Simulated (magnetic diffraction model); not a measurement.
# Magnetic Bragg lines of NiH₁₂TeO₉

A calculated neutron powder pattern of NiH₁₂TeO₉, trigonal, space group R3 (No. 146), a = 8.702 Å and c = 9.314 Å, at a wavelength of 1.909 Å. The crystal is hypothetical, and its magnetic structure is assumed: ferromagnetic order, moments of 1.65 μ_B on Ni along [1 0 1]; form factor of Ni²⁺. Intensities are relative to the strongest nuclear line (100).

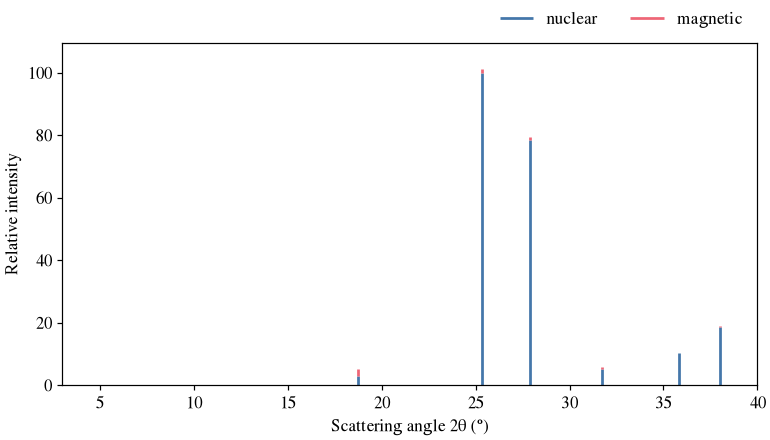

The magnetic cell is the crystal's own, so magnetic lines stand where its lattice allows nuclear ones. The magnetic part is strongest on 1 0 1 at 18.8°, where it makes up 42 % of the line.
